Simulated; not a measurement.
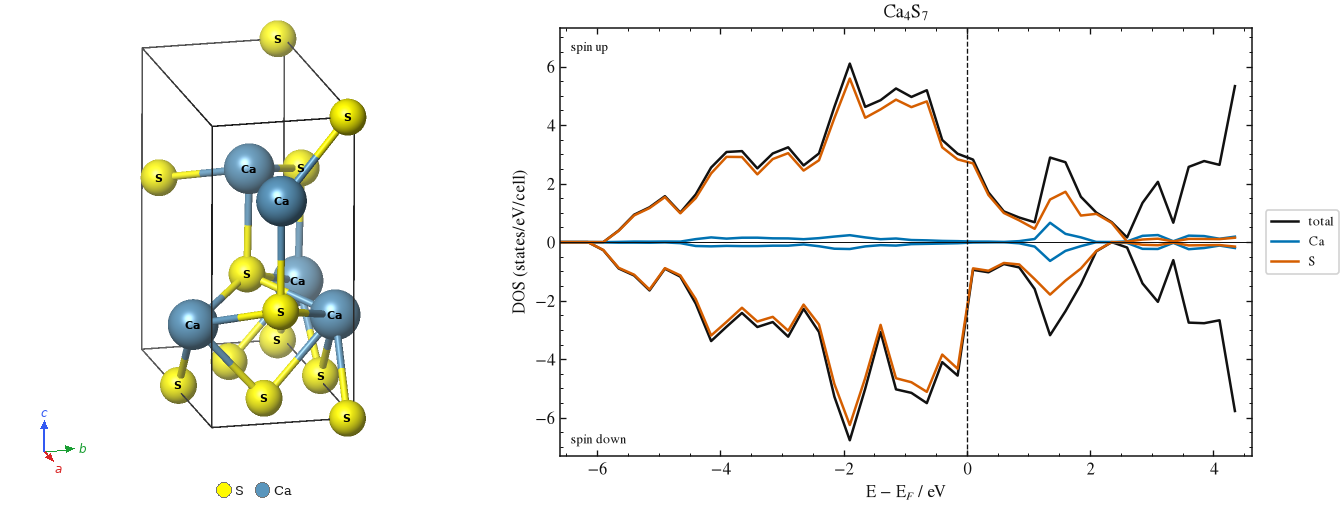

What does this figure show?

Density of states of Ca₄S₇ (defect cell), 11 atoms in the cell, cell charge −1 e, beside the structure. Computed with an electronic-structure code: DFT with r2SCAN, PAW plane waves, spin-polarised, 2×5×2 k mesh, 500 eV cutoff, Fermi-Dirac smearing of 0.035 eV. Energies are counted from the Fermi level. The partial curves are projected on Löwdin-orthogonalised atomic shells; they sum to less than the total at higher energies, where shells without a projector contribute. Spin-down states are drawn negative.

It is a metal. The density of states at the Fermi level isn't well fixed here: it changes fast, and within 0.3 eV it runs from 2.9 to 7.6 per eV and cell. By projected weight, the states within 0.3 eV of the Fermi level are S almost alone. The two spin channels differ: the cell has a net moment of 0.9 μB, with spin down in the majority.

The atoms aren't at rest in this cell (largest force 2.1 eV/Å), so the relaxed material can differ. The cell carries a charge of -1 e on a uniform background.

Timing: the run behind this (11 atoms in its input) took 87 s of wall time on 2 threads (processor not recorded). The program was a development build.
